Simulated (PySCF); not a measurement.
C2HF3, SMILES `FC(F)=CF`.

Method: PBE/def2-TZVP; geometry: GFN2-xTB; program: PySCF. No frequency check shows the geometry to be a minimum.

Input

```python
import numpy as np
from pyscf import gto, scf, dft
from pyscf.scf import atom_ks, atom_hf
from scipy.linalg import block_diag

def solve(mol, dm0=None, hcore=None):
    mf = (dft.UKS if mol.spin else dft.RKS)(mol, xc='pbe')
    mf.grids.level = 3
    mf = mf.density_fit(auxbasis='def2-universal-jkfit')
    mf.conv_tol, mf.max_cycle = 1e-8, 80
    if hcore is not None:
        mf.get_hcore = lambda *args: hcore
    mf.kernel(dm0)
    if not mf.converged:
        mf = mf.newton().run(mf.mo_coeff, mf.mo_occ, max_cycle=30)
    assert mf.converged, 'SCF not converged'
    return mf

mol = gto.M(atom='''
F      0.67882     1.25887     0.00000
C      0.42411    -0.03531     0.00000
F      1.54663    -0.73832     0.00000
C     -0.76694    -0.61105     0.00000
F     -1.89634     0.09705     0.00000
H     -0.90498    -1.68028     0.00000
''', basis='def2-tzvp', charge=0, spin=0, verbose=4)
mf = solve(mol)
mf.analyze()
# spherically averaged free atoms, for the promolecule
atm = atom_ks.get_atm_nrks(mol, xc='pbe')
pro = block_diag(*[(atm[a[0]][2] * atm[a[0]][3]) @ atm[a[0]][2].T for a in mol._atom])
np.savez('result.npz', e=mf.e_tot, c=mf.mo_coeff, occ=mf.mo_occ, eps=mf.mo_energy, pro=pro, dip=mf.dip_moment(verbose=0), s2=mf.spin_square()[0])
```

Command:

```sh
OMP_NUM_THREADS=1 python input.py
```

The run took 16 s on 1 thread of Intel(R) Xeon(R) Platinum 8375C CPU @ 2.90GHz (Ice Lake), on a shared host, peak memory 0.53 GiB.

Partitions, critical points and surface values were worked out afterwards from this run's density.

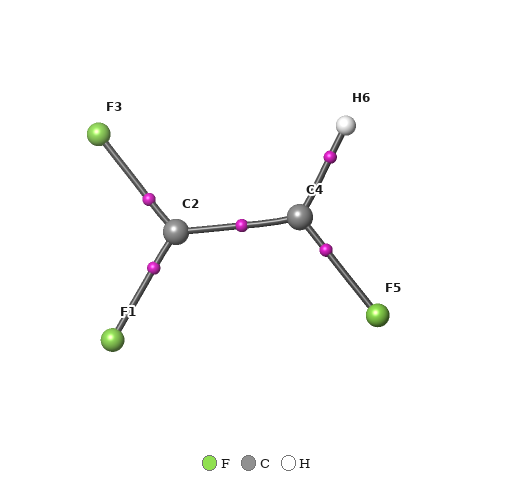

Molecular graph of the electron density (QTAIM): bond paths, bond critical points (magenta), ring points (cyan, if any); weak paths are dashed.

Question: How many critical points of each kind are there, and does the count close?

Answer: 6 nuclei, 5 bond, 0 ring and 0 cage critical points: 6 − 5 + 0 − 0 = 1, as the Poincaré–Hopf relation requires.

Question: Give the properties at the bond critical points.

Answer:
```csv
bond,length (Å),ρ (a.u.),∇²ρ (a.u.),ε,H (a.u.)
C2–C4,1.323,0.357,−1.07,0.66,−0.428
C4–H6,1.078,0.290,−1.04,0.07,−0.297
F1–C2,1.319,0.289,−0.20,0.23,−0.451
C2–F3,1.324,0.285,−0.22,0.23,−0.444
C4–F5,1.333,0.272,−0.05,0.10,−0.414
```

Question: What kind of interaction is C4–F5?

Answer: Shared-shell (covalent): ρ = 0.272, ∇²ρ = −0.05, H = −0.414 a.u.
